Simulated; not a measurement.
Molecular dynamics, with input and output: Si$_{2}$NH$_{7}$F$_{2}$ (part 3 of 4)

Continued. System: Si$_{2}$NH$_{7}$F$_{2}$. Method: UHF/STO-3G. It belongs to a series of runs on one base structure; here: dynamics from the start.

Geometry of the input (Å):
```
Si -0.6641  0.8856  0.5656
Si 0.6687  -1.3326  0.7353
F  -2.1445  0.7369  -0.0535
F  -0.1855  2.4172  0.3686
H  -1.0137  1.0095  1.9812
H  0.4858  -0.5295  -0.9515
N  0.0072  0.6160  -1.4362
H  0.8365  -1.4526  2.1801
H  -0.0996  -2.5183  0.3272
H  2.0391  -1.5592  0.2210
H  0.7562  1.2139  -1.7692
H  -0.6862  0.5130  -2.1687
```

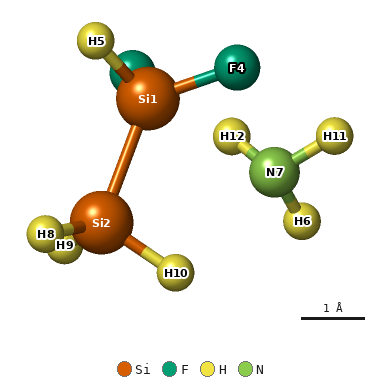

Fig. 1: The geometry at step 57 of the log (ball-and-stick view, seen at a tilt; atoms are numbered from 1 in the order of the input).

## Trajectory as extended XYZ, continued
```
12
Properties=species:S:1:pos:R:3:forces:R:3 step=20 time_fs=10.0 energy=-22449.62089 temperature=1782.4
Si   -0.6210    0.8192    0.6272   -1.0157  -1.0703   0.4884
Si    0.6186   -1.2817    0.7881   -4.3857  -0.1247   1.6908
F    -2.1704    0.6668   -0.0854    2.7858   0.2594   1.1343
F    -0.1243    2.4185    0.3522   -0.5327  -2.6263   0.7520
H    -0.8854    0.6947    2.0635   -0.4003   1.3066  -0.7714
H     0.5801   -0.3981   -1.7258   -3.2091   6.3593   1.4798
N     0.0029    0.7350   -1.5323    3.5332  -7.7524  -4.7383
H     0.7294   -1.4156    2.2556    0.2611  -0.0192  -1.4525
H    -0.1877   -2.5367    0.3710    1.5419   2.4706   0.4569
H     1.8660   -1.3500    0.2302    1.7079  -0.1789  -0.7972
H     0.6649    1.2687   -2.1867   -1.5157   0.1159   0.9549
H    -0.8588    0.4870   -2.1315    1.2292   1.2602   0.8024
12
Properties=species:S:1:pos:R:3:forces:R:3 step=24 time_fs=12.0 energy=-22451.05490 temperature=2851.6
Si   -0.6145    0.7989    0.6409   -1.2696   0.0994  -0.1412
Si    0.5960   -1.2647    0.8037    0.5361   1.1392  -0.2602
F    -2.1618    0.6540   -0.0865    2.8546   0.1846   1.1513
F    -0.1142    2.4063    0.3525   -0.5435  -2.9199   0.6929
H    -0.9084    0.7657    2.0618   -0.3201   0.8805  -0.4919
H     0.4436   -0.1025   -1.7894    2.7894  -4.9669  -0.4078
N     0.0182    0.7287   -1.5767   -2.4994   4.4428  -3.5563
H     0.7467   -1.4236    2.2351    0.2083  -0.0461  -0.7177
H    -0.1376   -2.4349    0.3673    0.2679   0.6680  -0.0366
H     1.9473   -1.3166    0.1620   -1.6862   0.0758   0.7881
H     0.6065    1.3725   -2.2361   -2.0402  -0.8879   1.8974
H    -0.9073    0.5404   -2.1045    1.7027   1.3304   1.0819
12
Properties=species:S:1:pos:R:3:forces:R:3 step=28 time_fs=14.0 energy=-22450.81915 temperature=2678.4
Si   -0.6098    0.7788    0.6544   -1.4490   1.2760  -0.6474
Si    0.5739   -1.2460    0.8189    3.9705   3.9025  -1.2277
F    -2.1473    0.6416   -0.0854    2.7568   0.1024   1.0148
F    -0.1051    2.3882    0.3542   -0.4779  -3.0429   0.4784
H    -0.9437    0.8702    2.0423   -0.2662   0.3479   0.0653
H     0.4288   -0.0251   -1.8878    5.0992  -9.2405  -2.6527
N     0.0256    0.7365   -1.6288   -4.3215   8.5019   1.5136
H     0.7722   -1.4339    2.1896    0.2368  -0.2131   0.7686
H    -0.0802   -2.3125    0.3598   -1.7992  -2.4515  -1.1986
H     1.9713   -1.2807    0.1208   -2.8528   0.1996   1.4350
H     0.4777    1.4490   -2.2195   -0.0213   0.3870   0.5183
H    -0.8998    0.6410   -2.0401   -0.8753   0.2307  -0.0675
12
Properties=species:S:1:pos:R:3:forces:R:3 step=32 time_fs=16.0 energy=-22450.78106 temperature=2678.5
Si   -0.6070    0.7603    0.6670   -1.6797   2.3912  -0.5374
Si    0.5569   -1.2223    0.8326    3.3470   3.2520  -1.4949
F    -2.1273    0.6294   -0.0822    2.4578   0.0149   0.7570
F    -0.0970    2.3640    0.3569   -0.3264  -2.9301   0.1684
H    -0.9890    0.9879    2.0241   -0.1316  -0.2208   0.2656
H     0.5826   -0.2561   -2.0682   -3.3253   6.0298   1.5807
N     0.0229    0.7643   -1.6780    3.5044  -7.1174   0.2316
H     0.8065   -1.4521    2.1707    0.1689  -0.3198   1.3416
H    -0.0847   -2.2729    0.3105   -1.7859  -2.2770  -1.0646
H     1.8924   -1.2374    0.1316   -1.8714   0.2525   1.0323
H     0.3495    1.5438   -2.1867    2.0702   2.0205  -1.4493
H    -0.9247    0.7496   -1.9774   -2.4281  -1.0958  -0.8311
12
Properties=species:S:1:pos:R:3:forces:R:3 step=36 time_fs=18.0 energy=-22450.21538 temperature=2240.4
Si   -0.6066    0.7452    0.6791   -2.0123   3.4304   0.2294
Si    0.5440   -1.1945    0.8443   -1.0180  -0.6340  -0.3672
F    -2.1023    0.6172   -0.0775    1.9509  -0.0917   0.3975
F    -0.0895    2.3338    0.3599   -0.0875  -2.6149  -0.1695
H    -1.0389    1.0970    2.0145    0.1160  -0.8219   0.0075
H     0.6299   -0.2944   -2.1988   -4.0505   6.9875   1.8229
N     0.0276    0.7766   -1.7271    1.0873  -3.7291  -2.0823
H     0.8462   -1.4815    2.1977   -0.1995  -0.0958   0.2371
H    -0.1518   -2.3114    0.2257    0.0612   0.7265   0.6214
H     1.7490   -1.1844    0.1778    1.3910   0.2974  -0.6860
H     0.2892    1.6946   -2.1956    1.1030  -1.8291   0.1476
H    -1.0216    0.8188   -1.9415    1.6583  -1.6253  -0.1585
12
Properties=species:S:1:pos:R:3:forces:R:3 step=41 time_fs=20.5 energy=-22451.14709 temperature=2939.6
Si   -0.6099    0.7330    0.6947   -2.2481   4.2238   1.3147
Si    0.5256   -1.1613    0.8587   -3.3762  -3.4591   1.1727
F    -2.0658    0.6017   -0.0706    1.0636  -0.2345  -0.2050
F    -0.0804    2.2887    0.3631    0.2841  -1.9502  -0.5379
H    -1.0943    1.1875    2.0023    0.3453  -1.3353  -0.1592
H     0.4865    0.0057   -2.2732   -0.0778  -0.1987  -1.3963
N     0.0368    0.7794   -1.7956   -3.6968   5.1835   0.5491
H     0.8834   -1.5213    2.2381   -0.6291   0.3254  -1.1431
H    -0.2307   -2.3199    0.1548    1.2060   2.2824   1.6757
H     1.6560   -1.1016    0.1911    3.5570   0.3626  -1.9633
H     0.2723    1.7825   -2.2000    0.3467  -3.8081   0.9003
H    -1.0550    0.8199   -1.9085    3.2253  -1.3916  -0.2078
12
Properties=species:S:1:pos:R:3:forces:R:3 step=45 time_fs=22.5 energy=-22451.09114 temperature=2908.6
Si   -0.6160    0.7296    0.7091   -2.0177   4.0169   1.9158
Si    0.5064   -1.1395    0.8716    0.8022  -2.9500  -0.7687
F    -2.0339    0.5888   -0.0655    0.1944  -0.3285  -0.8058
F    -0.0725    2.2482    0.3645    0.5955  -1.1794  -0.7951
H    -1.1249    1.2049    1.9874    0.3000  -1.2974   0.1957
H     0.3763    0.2268   -2.4197    4.8714  -8.6330  -8.3184
N     0.0332    0.7970   -1.8464   -3.9099   7.3713   8.6599
H     0.8881   -1.5411    2.2281   -0.6244   0.3849  -1.0105
H    -0.2476   -2.2364    0.1648    0.8859   1.5066   1.3016
H     1.7162   -1.0212    0.1287    0.0763   0.0071   0.1382
H     0.2772    1.7098   -2.1698    0.5422   1.4348  -0.1952
H    -0.9612    0.7624   -1.8904   -1.7158  -0.3331  -0.3175
12
Properties=species:S:1:pos:R:3:forces:R:3 step=49 time_fs=24.5 energy=-22451.04336 temperature=2877.0
Si   -0.6248    0.7316    0.7260   -1.3979   3.0617   2.1983
Si    0.4882   -1.1215    0.8835    4.6644  -0.1208  -1.9396
F    -2.0017    0.5752   -0.0620   -0.7817  -0.3961  -1.4243
F    -0.0633    2.2052    0.3643    0.8924  -0.1876  -0.9566
H    -1.1446    1.1737    1.9807    0.0851  -0.8860   0.7923
H     0.4039    0.1981   -2.7888   -1.8563   2.6181   4.6394
N     0.0221    0.8290   -1.8801    5.6130  -8.6250  -3.1846
H     0.8700   -1.5472    2.1827   -0.2748   0.0919   0.1802
H    -0.2344   -2.1008    0.2208   -0.6862  -0.9945  -0.3040
H     1.7840   -0.9409    0.0690   -2.2841  -0.4756   1.6349
H     0.3048    1.6951   -2.1491    0.5544   5.5112  -1.1734
H    -0.9314    0.6895   -1.8846   -4.5281   0.4028  -0.4625
12
Properties=species:S:1:pos:R:3:forces:R:3 step=53 time_fs=26.5 energy=-22450.06947 temperature=2131.4
Si   -0.6356    0.7378    0.7461   -0.8233   1.7488   2.6808
Si    0.4762   -1.1037    0.8929    6.0255   2.2039  -1.9576
F    -1.9711    0.5609   -0.0614   -1.7234  -0.4202  -1.9480
F    -0.0524    2.1620    0.3622    1.1620   0.9346  -1.0011
H    -1.1608    1.1090    2.0032   -0.0670  -0.3792   1.0031
H     0.3799    0.2381   -3.0176   -2.1363   3.4113   6.5920
N     0.0235    0.8423   -1.9207    2.1847  -3.7064  -6.6572
H     0.8416   -1.5501    2.1446    0.1341  -0.2821   1.4123
H    -0.2479   -2.0025    0.2651   -2.1125  -2.9991  -1.7416
H     1.7711   -0.8781    0.0676   -2.4224  -0.7472   1.7401
H     0.3417    1.8482   -2.1628   -2.1605  -1.7129   0.5046
H    -1.0409    0.6367   -1.8970    1.9392   1.9485  -0.6273
12
Properties=species:S:1:pos:R:3:forces:R:3 step=57 time_fs=28.5 energy=-22451.09808 temperature=2915.3
Si   -0.6475    0.7464    0.7698   -0.7605   0.3857   3.6727
Si    0.4719   -1.0835    0.8996    2.5591  -0.1271  -1.6761
F    -1.9440    0.5457   -0.0647   -2.4059  -0.3674  -2.2269
F    -0.0391    2.1206    0.3580    1.4110   2.0583  -0.9802
H    -1.1788    1.0294    2.0614    0.0352   0.0302   0.3948
H     0.2778    0.4025   -3.0043   -0.8234   1.5558   3.9870
N     0.0311    0.8449   -1.9786   -0.9670   0.8108  -4.6312
H     0.8169   -1.5623    2.1554    0.1220  -0.1603   1.0946
H    -0.3313   -2.0053    0.2521   -0.4840  -1.1323  -0.5335
H     1.6718   -0.8428    0.1288   -0.3783  -0.6267   0.4495
H     0.3051    1.9534   -2.1623   -2.3145  -4.4171   0.8344
H    -1.0924    0.6530   -1.9320    4.0063   1.9900  -0.3850
12
Properties=species:S:1:pos:R:3:forces:R:3 step=61 time_fs=30.5 energy=-22450.84890 temperature=2731.7
Si   -0.6606    0.7556    0.7986   -1.0663  -0.8935   4.5926
Si    0.4709   -1.0635    0.9043   -2.8061  -3.6104   0.5867
F    -1.9216    0.5297   -0.0725   -2.6537  -0.2249  -2.2417
F    -0.0230    2.0833    0.3519    1.5996   2.9599  -0.9749
H    -1.1952    0.9508    2.1339    0.2030   0.4163  -0.4935
H     0.1533    0.6100   -2.8872    2.5611  -4.2157 -12.1922
N     0.0360    0.8502   -2.0458   -3.0354   5.5059  10.6804
H     0.7961   -1.5792    2.2047   -0.1394   0.3746  -0.3093
H    -0.4326   -2.0513    0.2187    1.5741   1.0927   0.9164
H     1.5644   -0.8299    0.2031    3.3527  -0.0468  -1.9169
H     0.1859    1.9038   -2.1308   -0.4216  -1.7827   0.7616
H    -1.0049    0.7409   -1.9795    0.8321   0.4247   0.5910
12
Properties=species:S:1:pos:R:3:forces:R:3 step=65 time_fs=32.5 energy=-22450.88566 temperature=2748.8
Si   -0.6751    0.7635    0.8337   -1.2820  -1.7540   4.5587
Si    0.4666   -1.0482    0.9095   -3.0276  -4.5417   0.9688
F    -1.9046    0.5133   -0.0849   -2.4687  -0.0225  -1.9614
F    -0.0036    2.0520    0.3438    1.5993   3.3384  -0.9484
H    -1.2045    0.8882    2.1892    0.1641   0.7877  -0.8538
H     0.1017    0.7025   -3.1055    0.7314  -0.5061  -0.2154
N     0.0356    0.8658   -2.0929    3.7442  -4.1783  -1.6022
H     0.7706   -1.5825    2.2441   -0.2217   0.6798  -1.1347
H    -0.4783   -2.0606    0.2170    2.1658   1.6810   1.2431
H     1.5722   -0.8209    0.2126    3.1131  -0.1178  -1.7455
H     0.0529    1.8109   -2.0710    1.9874   6.5502   0.4474
H    -0.9058    0.8420   -2.0047   -6.5053  -1.9167   1.2435
12
Properties=species:S:1:pos:R:3:forces:R:3 step=69 time_fs=34.5 energy=-22450.79470 temperature=2679.4
Si   -0.6913    0.7692    0.8748   -1.1202  -1.8592   3.1170
Si    0.4588   -1.0389    0.9159    1.3924  -2.9211  -0.8494
F    -1.8926    0.4969   -0.1011   -1.9760   0.1865  -1.3707
F     0.0190    2.0274    0.3337    1.3050   3.0513  -0.6924
H    -1.2083    0.8554    2.2143   -0.1442   1.0457  -0.4043
H     0.0845    0.7604   -3.3811   -0.1992   0.9183   6.8178
N     0.0415    0.8748   -2.1403   -1.8703   0.6795  -6.0828
H     0.7374   -1.5614    2.2437   -0.0462   0.4921  -0.7862
H    -0.4454   -2.0101    0.2598    1.2973   0.7324   0.5503
H     1.6875   -0.8181    0.1621   -0.7050  -0.6773   0.5899
H    -0.0121    1.9082   -1.9962    2.1754   0.5171  -0.6350
H    -0.9985    0.8772   -1.9903   -0.1088  -2.1653  -0.2543
12
Properties=species:S:1:pos:R:3:forces:R:3 step=73 time_fs=36.5 energy=-22450.26272 temperature=2280.9
Si   -0.7090    0.7723    0.9201   -0.6566  -1.3343   0.6515
Si    0.4527   -1.0334    0.9212    5.0911   0.0815  -1.2950
F    -1.8845    0.4808   -0.1201   -1.3115   0.3883  -0.5614
F     0.0441    2.0089    0.3224    0.7381   2.2506  -0.1745
H    -1.2180    0.8622    2.2253   -0.5492   1.1343   0.4664
H     0.0620    0.8491   -3.4151   -0.2831   0.6409   5.9270
N     0.0433    0.8849   -2.2031   -5.6509   4.9585  -2.9834
H     0.7029   -1.5226    2.2161    0.2873  -0.0604   0.4674
H    -0.3673   -1.9363    0.3205   -0.9480  -1.6819  -1.1016
H     1.7826   -0.8394    0.1299   -2.6796  -0.7081   1.7088
H     0.0033    2.0373   -1.9457    1.3664  -4.6674  -1.8058
H    -1.1083    0.8335   -1.9834    4.5960  -1.0019  -1.2995
12
Properties=species:S:1:pos:R:3:forces:R:3 step=77 time_fs=38.5 energy=-22451.24162 temperature=3019.7
Si   -0.7276    0.7737    0.9663   -0.3450  -0.5292  -1.4784
Si    0.4532   -1.0280    0.9248    5.4313   1.2848  -0.9129
F    -1.8791    0.4656   -0.1402   -0.5880   0.5967   0.2976
F     0.0708    1.9949    0.3107    0.0324   1.2514   0.4221
H    -1.2478    0.9118    2.2522   -0.6352   1.0255   0.6948
H     0.0296    0.9616   -3.2477   -0.0455   0.2412  -4.1305
N     0.0306    0.9075   -2.2729   -4.1431   3.8687   6.4013
H     0.6791   -1.4856    2.2053    0.4937  -0.4704   1.3388
H    -0.3221   -1.9232    0.3418   -1.9618  -2.7277  -1.7895
H     1.7814   -0.8866    0.1592   -2.4435  -0.3470   1.5056
H     0.0706    2.0033   -1.9597    0.4141  -4.1811  -1.3498
H    -1.0576    0.7509   -2.0224    3.7906  -0.0128  -0.9990
12
Properties=species:S:1:pos:R:3:forces:R:3 step=81 time_fs=40.5 energy=-22451.50473 temperature=3218.1
Si   -0.7467    0.7743    1.0106   -0.4481   0.4331  -2.4600
Si    0.4607   -1.0214    0.9273    0.7468  -1.6739   0.2113
F    -1.8749    0.4515   -0.1597    0.0701   0.7807   1.1089
F     0.0975    1.9834    0.2998   -0.6554   0.2862   0.9608
H    -1.3002    0.9998    2.3021   -0.2082   0.6418  -0.1600
H    -0.0051    1.0887   -3.2392    0.0150   0.2620  -7.8915
N     0.0079    0.9391   -2.3264    3.3738  -3.3117   3.7327
H     0.6730   -1.4649    2.2404    0.3574  -0.3234   0.5833
H    -0.3418   -2.0023    0.3026   -0.0833  -0.2805  -0.1842
H     1.6941   -0.9465    0.2421    0.2380   0.2031  -0.0668
H     0.1562    1.8333   -2.0140    0.4864   3.9766   2.6594
H    -0.8839    0.6623   -2.0924   -3.8924  -0.9940   1.5061
12
Properties=species:S:1:pos:R:3:forces:R:3 step=85 time_fs=42.5 energy=-22450.89270 temperature=2755.4
Si   -0.7665    0.7755    1.0516   -0.5473   1.3971  -3.1091
Si    0.4690   -1.0169    0.9302   -4.3973  -4.1625   2.6448
F    -1.8706    0.4390   -0.1770    0.5472   0.9030   1.8215
F     0.1229    1.9726    0.2909   -1.2431  -0.5078   1.4456
H    -1.3603    1.1118    2.3457    0.3190   0.0796  -1.1009
H    -0.0403    1.2172   -3.4788   -0.2291  -1.5259   4.7196
N    -0.0075    0.9639   -2.3723    3.6100  -1.6550  -9.2830
H     0.6803   -1.4559    2.2961    0.1007   0.0039  -0.7487
H    -0.3670   -2.0943    0.2547    1.3173   1.7600   1.1181
H     1.6207   -0.9992    0.3201    3.9378   0.5630  -2.1011
H     0.2634    1.7916   -1.9757    0.1517   3.7106   3.0098
H    -0.8339    0.5363   -2.1122   -3.5669  -0.5661   1.5834
12
Properties=species:S:1:pos:R:3:forces:R:3 step=89 time_fs=44.5 energy=-22450.12198 temperature=2169.4
Si   -0.7870    0.7787    1.0883   -0.2249   1.9975  -4.1862
Si    0.4722   -1.0180    0.9364   -2.8328  -4.3810   2.3168
F    -1.8652    0.4284   -0.1906    0.8252   0.9828   2.3625
F     0.1458    1.9608    0.2849   -1.7051  -1.0504   1.8420
H    -1.4092    1.2272    2.3495    0.5171  -0.3527  -1.2854
H    -0.0839    1.2935   -3.5736   -0.3883  -1.3599   5.8655
N    -0.0133    0.9840   -2.4393    0.3159   1.5284  -2.6486
H     0.6918   -1.4477    2.3258   -0.0331   0.0690  -1.2473
H    -0.3459   -2.1241    0.2463    1.3695   2.0795   1.3212
H     1.6786   -1.0313    0.3282    2.1335   0.6790  -1.1812
H     0.3663    1.8750   -1.8396   -2.8554  -3.6976  -2.0782
H    -0.9058    0.4013   -2.0794    2.8781   3.5055  -1.0812
12
Properties=species:S:1:pos:R:3:forces:R:3 step=93 time_fs=46.5 energy=-22450.35928 temperature=2344.1
Si   -0.8077    0.7844    1.1191    0.5581   1.9585  -5.6853
Si    0.4718   -1.0248    0.9456    1.7606  -2.4368   0.9289
F    -1.8581    0.4197   -0.1995    0.9578   1.0634   2.7048
F     0.1653    1.9469    0.2826   -2.0349  -1.3820   2.0452
H    -1.4396    1.3303    2.3067    0.2806  -0.4251  -0.6341
H    -0.1428    1.3229   -3.4641   -0.8908   0.7877  -0.5299
N    -0.0176    1.0073   -2.5134    0.1155  -0.4416   6.5074
H     0.7026   -1.4379    2.3113    0.0293  -0.1919  -0.6087
H    -0.2758   -2.0794    0.2853    0.2305   0.6758   0.4370
H     1.8127   -1.0373    0.2934   -1.7151   0.7559   0.6755
H     0.3698    1.8381   -1.7722   -2.8051  -4.0579  -3.8342
H    -0.8852    0.3881   -2.0825    3.5134   3.6941  -2.0066
```

Time and hardware: the run behind this (12 atoms in its input) needed 4.2 min on one thread of Arm Neoverse N1. Launch command: `dft run input.yaml --threads 1 --pin off --max-ram 2048MiB --backend cpu --events-out ev --progress --plain --runs-dir out`. The host was shared, so the time is rough. The program was a development build.
